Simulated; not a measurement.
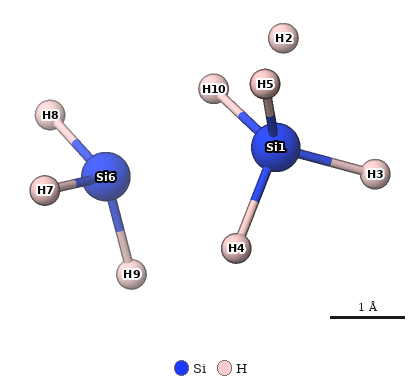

**Figure 1.** The input geometry (ball-and-stick view, seen at a tilt; atoms are numbered from 1 in the order of the input).

Run report: Si$_{2}$H$_{8}$, molecular dynamics (part 1 of 4)

- system: Si$_{2}$H$_{8}$
- method: RKS revPBE-D4/def2-SVP

It belongs to a series of runs on one base structure; here: dynamics from the highest image of the converged band. Figures and captions count atoms from 1; the log counts them from 0 in places.

Input file:
```yaml
crystal:
  periodic: [false, false, false]
  atoms:
    - { symbol: Si, position_ang: [-0.097369, -0.047723, -0.01442] }
    - { symbol: H, position_ang: [0.392004, -0.66266, 1.571923] }
    - { symbol: H, position_ang: [0.977665, 0.999283, 0.144682] }
    - { symbol: H, position_ang: [-1.012061, 0.586032, -1.090632] }
    - { symbol: H, position_ang: [0.198969, -1.412891, -0.572004] }
    - { symbol: Si, position_ang: [-2.542313, 0.14816, 1.081448] }
    - { symbol: H, position_ang: [-3.239837, -0.646108, 0.011783] }
    - { symbol: H, position_ang: [-3.083576, -0.235739, 2.440824] }
    - { symbol: H, position_ang: [-2.738795, 1.621145, 0.852679] }
    - { symbol: H, position_ang: [-0.751584, -0.349498, 1.461116] }
basis:
  gaussian: { orbitals: def2-SVP }
hamiltonian:
  xc: revpbe
  dispersion: d4
md:
  timestep: 0.5
  n_steps: 200
  ensemble: nve
  temperature: 100.0
  initial_velocities: maxwell_boltzmann
  seed: 7379
```

Launch command:
```bash
dft run input.yaml --threads 1 --pin off --max-ram 2048MiB --backend cpu --events-out ev --progress --plain --runs-dir out
```

What the program printed:
```
Engine: dft, x86_64-unknown-linux-gnu
Functional definition: revPBE
  parameter kappa = 1.245
  parameter beta = 0.06672455060314922
  exchange = pbe_x(kappa = kappa, mu = beta*pi^2/3)
  correlation = pbe_c(beta = beta)
856 factors; their error is unknown
mean field evaluation 1: about -15872.3319 eV, gradient 1.4e1 eV
mean field evaluation 2: about -15873.0094 eV, gradient 7.4e0 eV
mean field evaluation 4: about -15873.2603 eV, gradient 4.5e-1 eV
mean field evaluation 8: about -15873.1898 eV, gradient 1.7e-1 eV
mean field evaluation 16: about -15873.1899 eV, gradient 1.8e-5 eV
mean field -15873.18986059 eV, -583.3289681420 hartree, gradient 1.8e-5 eV, S^2 0.000000; 0 other end points of the search recorded, 0 dependent functions left out
the calculation of the forces begins
reference -15873.18990695 eV, -583.3289698458 hartree; 18, 18 occupied and 58, 58 virtual orbitals, 856 factors
md step     0: t =     0.00 fs  T =   100.0 K  F+E_penalty+E_count = -15873.71642881 eV  E_kin = 0.103408 eV  conserved = -15873.61302082 eV  (24 SCF iters)
these checks for a lower state are left out or cut short: starts, cluster_reference, orbital_swaps, neighbouring_geometries, increment
856 factors; their error is unknown
mean field -15873.18603195 eV, -583.3288274424 hartree, gradient 9.7e-6 eV, S^2 0.000000; 0 other end points of the search recorded, 0 dependent functions left out
the calculation of the forces begins
reference -15873.18607835 eV, -583.3288291475 hartree; 18, 18 occupied and 58, 58 virtual orbitals, 856 factors
md step     1: t =     0.50 fs  T =    98.2 K  F+E_penalty+E_count = -15873.71450116 eV  E_kin = 0.101498 eV  conserved = -15873.61300312 eV  (28 SCF iters, 3 dispersion substeps)
[... from here on the SCF iterations and repeated set-up lines of each step are left out, up to the last step ...]
md step     2: t =     1.00 fs  T =    93.1 K  F+E_penalty+E_count = -15873.70927555 eV  E_kin = 0.096318 eV  conserved = -15873.61295761 eV  (28 SCF iters, 3 dispersion substeps)
md step     3: t =     1.50 fs  T =    85.6 K  F+E_penalty+E_count = -15873.70143996 eV  E_kin = 0.088549 eV  conserved = -15873.61289086 eV  (29 SCF iters, 3 dispersion substeps)
md step     4: t =     2.00 fs  T =    76.6 K  F+E_penalty+E_count = -15873.69199806 eV  E_kin = 0.079186 eV  conserved = -15873.61281231 eV  (29 SCF iters, 3 dispersion substeps)
md step     5: t =     2.50 fs  T =    67.1 K  F+E_penalty+E_count = -15873.68212318 eV  E_kin = 0.069390 eV  conserved = -15873.61273355 eV  (29 SCF iters, 3 dispersion substeps)
md step     6: t =     3.00 fs  T =    58.3 K  F+E_penalty+E_count = -15873.67298915 eV  E_kin = 0.060323 eV  conserved = -15873.61266627 eV  (29 SCF iters, 3 dispersion substeps)
md step     7: t =     3.50 fs  T =    51.2 K  F+E_penalty+E_count = -15873.66560274 eV  E_kin = 0.052983 eV  conserved = -15873.61261972 eV  (21 SCF iters, 3 dispersion substeps)
md step     8: t =     4.00 fs  T =    46.5 K  F+E_penalty+E_count = -15873.66066505 eV  E_kin = 0.048065 eV  conserved = -15873.61259965 eV  (21 SCF iters, 3 dispersion substeps)
md step     9: t =     4.50 fs  T =    44.4 K  F+E_penalty+E_count = -15873.65848370 eV  E_kin = 0.045877 eV  conserved = -15873.61260703 eV  (21 SCF iters, 3 dispersion substeps)
md step    10: t =     5.00 fs  T =    44.8 K  F+E_penalty+E_count = -15873.65895338 eV  E_kin = 0.046315 eV  conserved = -15873.61263795 eV  (22 SCF iters, 3 dispersion substeps)
md step    11: t =     5.50 fs  T =    47.3 K  F+E_penalty+E_count = -15873.66160812 eV  E_kin = 0.048923 eV  conserved = -15873.61268490 eV  (21 SCF iters, 3 dispersion substeps)
md step    12: t =     6.00 fs  T =    51.2 K  F+E_penalty+E_count = -15873.66573225 eV  E_kin = 0.052994 eV  conserved = -15873.61273814 eV  (28 SCF iters, 3 dispersion substeps)
md step    13: t =     6.50 fs  T =    55.8 K  F+E_penalty+E_count = -15873.67050803 eV  E_kin = 0.057720 eV  conserved = -15873.61278803 eV  (28 SCF iters, 3 dispersion substeps)
md step    14: t =     7.00 fs  T =    60.3 K  F+E_penalty+E_count = -15873.67517061 eV  E_kin = 0.062346 eV  conserved = -15873.61282506 eV  (28 SCF iters, 3 dispersion substeps)
md step    15: t =     7.50 fs  T =    64.1 K  F+E_penalty+E_count = -15873.67915208 eV  E_kin = 0.066310 eV  conserved = -15873.61284249 eV  (28 SCF iters, 3 dispersion substeps)
md step    16: t =     8.00 fs  T =    67.1 K  F+E_penalty+E_count = -15873.68219363 eV  E_kin = 0.069357 eV  conserved = -15873.61283615 eV  (28 SCF iters, 3 dispersion substeps)
md step    17: t =     8.50 fs  T =    69.3 K  F+E_penalty+E_count = -15873.68441839 eV  E_kin = 0.071615 eV  conserved = -15873.61280303 eV  (28 SCF iters, 3 dispersion substeps)
md step    18: t =     9.00 fs  T =    71.2 K  F+E_penalty+E_count = -15873.68636685 eV  E_kin = 0.073622 eV  conserved = -15873.61274524 eV  (25 SCF iters, 3 dispersion substeps)
md step    19: t =     9.50 fs  T =    73.8 K  F+E_penalty+E_count = -15873.68898028 eV  E_kin = 0.076314 eV  conserved = -15873.61266654 eV  (28 SCF iters, 3 dispersion substeps)
md step    20: t =    10.00 fs  T =    78.3 K  F+E_penalty+E_count = -15873.69354399 eV  E_kin = 0.080972 eV  conserved = -15873.61257248 eV  (28 SCF iters, 3 dispersion substeps)
md step    21: t =    10.50 fs  T =    86.2 K  F+E_penalty+E_count = -15873.70159114 eV  E_kin = 0.089120 eV  conserved = -15873.61247095 eV  (28 SCF iters, 3 dispersion substeps)
md step    22: t =    11.00 fs  T =    99.0 K  F+E_penalty+E_count = -15873.71477241 eV  E_kin = 0.102400 eV  conserved = -15873.61237201 eV  (28 SCF iters, 3 dispersion substeps)
md step    23: t =    11.50 fs  T =   118.4 K  F+E_penalty+E_count = -15873.73469185 eV  E_kin = 0.122405 eV  conserved = -15873.61228683 eV  (28 SCF iters, 3 dispersion substeps)
md step    24: t =    12.00 fs  T =   145.5 K  F+E_penalty+E_count = -15873.76268394 eV  E_kin = 0.150453 eV  conserved = -15873.61223058 eV  (27 SCF iters, 3 dispersion substeps)
md step    25: t =    12.50 fs  T =   181.0 K  F+E_penalty+E_count = -15873.79942245 eV  E_kin = 0.187193 eV  conserved = -15873.61222953 eV  (27 SCF iters, 3 dispersion substeps)
md step    26: t =    13.00 fs  T =   224.2 K  F+E_penalty+E_count = -15873.84414292 eV  E_kin = 0.231816 eV  conserved = -15873.61232667 eV  (27 SCF iters, 3 dispersion substeps)
md step    27: t =    13.50 fs  T =   271.8 K  F+E_penalty+E_count = -15873.89360881 eV  E_kin = 0.281083 eV  conserved = -15873.61252610 eV  (27 SCF iters, 3 dispersion substeps)
md step    28: t =    14.00 fs  T =   321.1 K  F+E_penalty+E_count = -15873.94475799 eV  E_kin = 0.332085 eV  conserved = -15873.61267256 eV  (27 SCF iters, 3 dispersion substeps)
md step    29: t =    14.50 fs  T =   376.7 K  F+E_penalty+E_count = -15874.00260352 eV  E_kin = 0.389576 eV  conserved = -15873.61302746 eV  (27 SCF iters, 3 dispersion substeps)
md step    30: t =    15.00 fs  T =   437.4 K  F+E_penalty+E_count = -15874.06593904 eV  E_kin = 0.452306 eV  conserved = -15873.61363347 eV  (26 SCF iters, 3 dispersion substeps)
md step    31: t =    15.50 fs  T =   493.9 K  F+E_penalty+E_count = -15874.12478085 eV  E_kin = 0.510686 eV  conserved = -15873.61409520 eV  (26 SCF iters, 3 dispersion substeps)
md step    32: t =    16.00 fs  T =   542.2 K  F+E_penalty+E_count = -15874.17461150 eV  E_kin = 0.560680 eV  conserved = -15873.61393103 eV  (26 SCF iters, 3 dispersion substeps)
md step    33: t =    16.50 fs  T =   589.2 K  F+E_penalty+E_count = -15874.22212548 eV  E_kin = 0.609326 eV  conserved = -15873.61279993 eV  (26 SCF iters, 3 dispersion substeps)
md step    34: t =    17.00 fs  T =   653.8 K  F+E_penalty+E_count = -15874.28742014 eV  E_kin = 0.676050 eV  conserved = -15873.61137008 eV  (26 SCF iters, 3 dispersion substeps)
md step    35: t =    17.50 fs  T =   755.7 K  F+E_penalty+E_count = -15874.39262029 eV  E_kin = 0.781409 eV  conserved = -15873.61121080 eV  (26 SCF iters, 3 dispersion substeps)
md step    36: t =    18.00 fs  T =   896.4 K  F+E_penalty+E_count = -15874.53982443 eV  E_kin = 0.926994 eV  conserved = -15873.61283001 eV  (25 SCF iters, 3 dispersion substeps)
md step    37: t =    18.50 fs  T =  1053.9 K  F+E_penalty+E_count = -15874.70466032 eV  E_kin = 1.089843 eV  conserved = -15873.61481704 eV  (25 SCF iters, 3 dispersion substeps)
md step    38: t =    19.00 fs  T =  1199.6 K  F+E_penalty+E_count = -15874.85621511 eV  E_kin = 1.240488 eV  conserved = -15873.61572697 eV  (25 SCF iters, 3 dispersion substeps)
md step    39: t =    19.50 fs  T =  1318.6 K  F+E_penalty+E_count = -15874.97899389 eV  E_kin = 1.363577 eV  conserved = -15873.61541653 eV  (27 SCF iters, 3 dispersion substeps)
md step    40: t =    20.00 fs  T =  1415.3 K  F+E_penalty+E_count = -15875.07808298 eV  E_kin = 1.463501 eV  conserved = -15873.61458150 eV  (26 SCF iters, 3 dispersion substeps)
md step    41: t =    20.50 fs  T =  1504.5 K  F+E_penalty+E_count = -15875.16981120 eV  E_kin = 1.555750 eV  conserved = -15873.61406076 eV  (26 SCF iters, 3 dispersion substeps)
md step    42: t =    21.00 fs  T =  1594.9 K  F+E_penalty+E_count = -15875.26326730 eV  E_kin = 1.649293 eV  conserved = -15873.61397477 eV  (25 SCF iters, 3 dispersion substeps)
md step    43: t =    21.50 fs  T =  1680.0 K  F+E_penalty+E_count = -15875.35083569 eV  E_kin = 1.737274 eV  conserved = -15873.61356169 eV  (26 SCF iters, 3 dispersion substeps)
md step    44: t =    22.00 fs  T =  1757.7 K  F+E_penalty+E_count = -15875.43035163 eV  E_kin = 1.817587 eV  conserved = -15873.61276459 eV  (26 SCF iters, 3 dispersion substeps)
md step    45: t =    22.50 fs  T =  1841.8 K  F+E_penalty+E_count = -15875.51716804 eV  E_kin = 1.904535 eV  conserved = -15873.61263255 eV  (26 SCF iters, 3 dispersion substeps)
md step    46: t =    23.00 fs  T =  1934.8 K  F+E_penalty+E_count = -15875.61408642 eV  E_kin = 2.000775 eV  conserved = -15873.61331190 eV  (26 SCF iters, 3 dispersion substeps)
md step    47: t =    23.50 fs  T =  2023.0 K  F+E_penalty+E_count = -15875.70612250 eV  E_kin = 2.091904 eV  conserved = -15873.61421816 eV  (26 SCF iters, 3 dispersion substeps)
md step    48: t =    24.00 fs  T =  2101.0 K  F+E_penalty+E_count = -15875.78675330 eV  E_kin = 2.172616 eV  conserved = -15873.61413777 eV  (26 SCF iters, 3 dispersion substeps)
md step    49: t =    24.50 fs  T =  2179.5 K  F+E_penalty+E_count = -15875.86897759 eV  E_kin = 2.253802 eV  conserved = -15873.61517596 eV  (25 SCF iters, 3 dispersion substeps)
md step    50: t =    25.00 fs  T =  2241.3 K  F+E_penalty+E_count = -15875.93430540 eV  E_kin = 2.317731 eV  conserved = -15873.61657464 eV  (24 SCF iters, 5 dispersion substeps)
md step    51: t =    25.50 fs  T =  2263.2 K  F+E_penalty+E_count = -15875.95709365 eV  E_kin = 2.340321 eV  conserved = -15873.61677223 eV  (25 SCF iters, 5 dispersion substeps)
md step    52: t =    26.00 fs  T =  2245.8 K  F+E_penalty+E_count = -15875.93689160 eV  E_kin = 2.322328 eV  conserved = -15873.61456400 eV  (25 SCF iters, 5 dispersion substeps)
md step    53: t =    26.50 fs  T =  2223.0 K  F+E_penalty+E_count = -15875.90993106 eV  E_kin = 2.298721 eV  conserved = -15873.61121037 eV  (25 SCF iters, 5 dispersion substeps)
md step    54: t =    27.00 fs  T =  2239.1 K  F+E_penalty+E_count = -15875.92594420 eV  E_kin = 2.315447 eV  conserved = -15873.61049691 eV  (25 SCF iters, 5 dispersion substeps)
md step    55: t =    27.50 fs  T =  2303.3 K  F+E_penalty+E_count = -15875.99512882 eV  E_kin = 2.381813 eV  conserved = -15873.61331556 eV  (26 SCF iters, 5 dispersion substeps)
md step    56: t =    28.00 fs  T =  2379.1 K  F+E_penalty+E_count = -15876.07628614 eV  E_kin = 2.460148 eV  conserved = -15873.61613799 eV  (25 SCF iters, 5 dispersion substeps)
md step    57: t =    28.50 fs  T =  2425.7 K  F+E_penalty+E_count = -15876.12495788 eV  E_kin = 2.508349 eV  conserved = -15873.61660881 eV  (25 SCF iters, 5 dispersion substeps)
md step    58: t =    29.00 fs  T =  2432.0 K  F+E_penalty+E_count = -15876.13026983 eV  E_kin = 2.514892 eV  conserved = -15873.61537751 eV  (25 SCF iters, 5 dispersion substeps)
md step    59: t =    29.50 fs  T =  2414.4 K  F+E_penalty+E_count = -15876.11062514 eV  E_kin = 2.496656 eV  conserved = -15873.61396872 eV  (25 SCF iters, 5 dispersion substeps)
md step    60: t =    30.00 fs  T =  2394.3 K  F+E_penalty+E_count = -15876.08926885 eV  E_kin = 2.475922 eV  conserved = -15873.61334730 eV  (26 SCF iters, 5 dispersion substeps)
md step    61: t =    30.50 fs  T =  2377.0 K  F+E_penalty+E_count = -15876.07070466 eV  E_kin = 2.457993 eV  conserved = -15873.61271201 eV  (26 SCF iters, 5 dispersion substeps)
md step    62: t =    31.00 fs  T =  2367.0 K  F+E_penalty+E_count = -15876.05985487 eV  E_kin = 2.447652 eV  conserved = -15873.61220312 eV  (26 SCF iters, 5 dispersion substeps)
md step    63: t =    31.50 fs  T =  2372.8 K  F+E_penalty+E_count = -15876.06602565 eV  E_kin = 2.453709 eV  conserved = -15873.61231619 eV  (26 SCF iters, 5 dispersion substeps)
md step    64: t =    32.00 fs  T =  2393.1 K  F+E_penalty+E_count = -15876.08754395 eV  E_kin = 2.474645 eV  conserved = -15873.61289943 eV  (27 SCF iters, 5 dispersion substeps)
md step    65: t =    32.50 fs  T =  2421.4 K  F+E_penalty+E_count = -15876.11745295 eV  E_kin = 2.503966 eV  conserved = -15873.61348668 eV  (26 SCF iters, 3 dispersion substeps)
md step    66: t =    33.00 fs  T =  2454.1 K  F+E_penalty+E_count = -15876.15250119 eV  E_kin = 2.537756 eV  conserved = -15873.61474563 eV  (26 SCF iters, 3 dispersion substeps)
md step    67: t =    33.50 fs  T =  2472.4 K  F+E_penalty+E_count = -15876.17295698 eV  E_kin = 2.556639 eV  conserved = -15873.61631763 eV  (26 SCF iters, 3 dispersion substeps)
md step    68: t =    34.00 fs  T =  2453.6 K  F+E_penalty+E_count = -15876.15384417 eV  E_kin = 2.537186 eV  conserved = -15873.61665801 eV  (26 SCF iters, 3 dispersion substeps)
md step    69: t =    34.50 fs  T =  2397.5 K  F+E_penalty+E_count = -15876.09360428 eV  E_kin = 2.479168 eV  conserved = -15873.61443617 eV  (26 SCF iters, 3 dispersion substeps)
md step    70: t =    35.00 fs  T =  2338.7 K  F+E_penalty+E_count = -15876.02927833 eV  E_kin = 2.418445 eV  conserved = -15873.61083311 eV  (26 SCF iters, 3 dispersion substeps)
md step    71: t =    35.50 fs  T =  2325.3 K  F+E_penalty+E_count = -15876.01446949 eV  E_kin = 2.404518 eV  conserved = -15873.60995107 eV  (26 SCF iters, 3 dispersion substeps)
md step    72: t =    36.00 fs  T =  2368.1 K  F+E_penalty+E_count = -15876.06178108 eV  E_kin = 2.448797 eV  conserved = -15873.61298384 eV  (26 SCF iters, 3 dispersion substeps)
md step    73: t =    36.50 fs  T =  2428.1 K  F+E_penalty+E_count = -15876.12700098 eV  E_kin = 2.510877 eV  conserved = -15873.61612393 eV  (26 SCF iters, 3 dispersion substeps)
md step    74: t =    37.00 fs  T =  2460.2 K  F+E_penalty+E_count = -15876.16075717 eV  E_kin = 2.544046 eV  conserved = -15873.61671079 eV  (26 SCF iters, 3 dispersion substeps)
md step    75: t =    37.50 fs  T =  2450.6 K  F+E_penalty+E_count = -15876.14957483 eV  E_kin = 2.534165 eV  conserved = -15873.61540980 eV  (25 SCF iters, 3 dispersion substeps)
md step    76: t =    38.00 fs  T =  2415.0 K  F+E_penalty+E_count = -15876.11114518 eV  E_kin = 2.497354 eV  conserved = -15873.61379134 eV  (25 SCF iters, 3 dispersion substeps)
md step    77: t =    38.50 fs  T =  2376.6 K  F+E_penalty+E_count = -15876.07036165 eV  E_kin = 2.457575 eV  conserved = -15873.61278619 eV  (24 SCF iters, 3 dispersion substeps)
md step    78: t =    39.00 fs  T =  2347.8 K  F+E_penalty+E_count = -15876.03986503 eV  E_kin = 2.427764 eV  conserved = -15873.61210111 eV  (26 SCF iters, 3 dispersion substeps)
md step    79: t =    39.50 fs  T =  2336.7 K  F+E_penalty+E_count = -15876.02815379 eV  E_kin = 2.416287 eV  conserved = -15873.61186675 eV  (26 SCF iters, 3 dispersion substeps)
md step    80: t =    40.00 fs  T =  2347.0 K  F+E_penalty+E_count = -15876.03925934 eV  E_kin = 2.427029 eV  conserved = -15873.61223017 eV  (26 SCF iters, 3 dispersion substeps)
md step    81: t =    40.50 fs  T =  2373.9 K  F+E_penalty+E_count = -15876.06777223 eV  E_kin = 2.454794 eV  conserved = -15873.61297850 eV  (26 SCF iters, 3 dispersion substeps)
md step    82: t =    41.00 fs  T =  2408.7 K  F+E_penalty+E_count = -15876.10499202 eV  E_kin = 2.490761 eV  conserved = -15873.61423151 eV  (27 SCF iters, 3 dispersion substeps)
md step    83: t =    41.50 fs  T =  2434.1 K  F+E_penalty+E_count = -15876.13295743 eV  E_kin = 2.517017 eV  conserved = -15873.61594057 eV  (26 SCF iters, 3 dispersion substeps)
md step    84: t =    42.00 fs  T =  2425.9 K  F+E_penalty+E_count = -15876.12547723 eV  E_kin = 2.508617 eV  conserved = -15873.61685988 eV  (26 SCF iters, 3 dispersion substeps)
md step    85: t =    42.50 fs  T =  2375.6 K  F+E_penalty+E_count = -15876.07198173 eV  E_kin = 2.456541 eV  conserved = -15873.61544067 eV  (26 SCF iters, 3 dispersion substeps)
md step    86: t =    43.00 fs  T =  2307.9 K  F+E_penalty+E_count = -15875.99836356 eV  E_kin = 2.386514 eV  conserved = -15873.61184918 eV  (26 SCF iters, 3 dispersion substeps)
md step    87: t =    43.50 fs  T =  2272.1 K  F+E_penalty+E_count = -15875.95928411 eV  E_kin = 2.349514 eV  conserved = -15873.60977060 eV  (26 SCF iters, 3 dispersion substeps)
md step    88: t =    44.00 fs  T =  2294.5 K  F+E_penalty+E_count = -15875.98466165 eV  E_kin = 2.372677 eV  conserved = -15873.61198477 eV  (26 SCF iters, 3 dispersion substeps)
md step    89: t =    44.50 fs  T =  2346.9 K  F+E_penalty+E_count = -15876.04254096 eV  E_kin = 2.426925 eV  conserved = -15873.61561638 eV  (26 SCF iters, 3 dispersion substeps)
md step    90: t =    45.00 fs  T =  2379.4 K  F+E_penalty+E_count = -15876.07753525 eV  E_kin = 2.460513 eV  conserved = -15873.61702205 eV  (26 SCF iters, 3 dispersion substeps)
md step    91: t =    45.50 fs  T =  2367.1 K  F+E_penalty+E_count = -15876.06387224 eV  E_kin = 2.447784 eV  conserved = -15873.61608781 eV  (26 SCF iters, 3 dispersion substeps)
md step    92: t =    46.00 fs  T =  2318.8 K  F+E_penalty+E_count = -15876.01219531 eV  E_kin = 2.397835 eV  conserved = -15873.61436059 eV  (25 SCF iters, 3 dispersion substeps)
md step    93: t =    46.50 fs  T =  2258.5 K  F+E_penalty+E_count = -15875.94850231 eV  E_kin = 2.335465 eV  conserved = -15873.61303766 eV  (26 SCF iters, 3 dispersion substeps)
md step    94: t =    47.00 fs  T =  2204.5 K  F+E_penalty+E_count = -15875.89185539 eV  E_kin = 2.279640 eV  conserved = -15873.61221516 eV  (25 SCF iters, 3 dispersion substeps)
md step    95: t =    47.50 fs  T =  2167.2 K  F+E_penalty+E_count = -15875.85286035 eV  E_kin = 2.241029 eV  conserved = -15873.61183141 eV  (25 SCF iters, 3 dispersion substeps)
md step    96: t =    48.00 fs  T =  2152.1 K  F+E_penalty+E_count = -15875.83749604 eV  E_kin = 2.225448 eV  conserved = -15873.61204848 eV  (23 SCF iters, 3 dispersion substeps)
md step    97: t =    48.50 fs  T =  2156.3 K  F+E_penalty+E_count = -15875.84248504 eV  E_kin = 2.229739 eV  conserved = -15873.61274618 eV  (24 SCF iters, 3 dispersion substeps)
md step    98: t =    49.00 fs  T =  2171.1 K  F+E_penalty+E_count = -15875.85905213 eV  E_kin = 2.245089 eV  conserved = -15873.61396323 eV  (24 SCF iters, 3 dispersion substeps)
md step    99: t =    49.50 fs  T =  2179.9 K  F+E_penalty+E_count = -15875.86989194 eV  E_kin = 2.254212 eV  conserved = -15873.61567976 eV  (24 SCF iters, 3 dispersion substeps)
md step   100: t =    50.00 fs  T =  2158.7 K  F+E_penalty+E_count = -15875.84906827 eV  E_kin = 2.232300 eV  conserved = -15873.61676849 eV  (24 SCF iters, 3 dispersion substeps)
```

Time and hardware: the revPBE-D4/def2-SVP dynamics run behind this (10 atoms in its input) took 2.2 min (wall time) on one thread of AMD EPYC 9R45 (Zen 5), with a peak memory of 0.17 GiB. The host was shared with other jobs. The program was a development build.
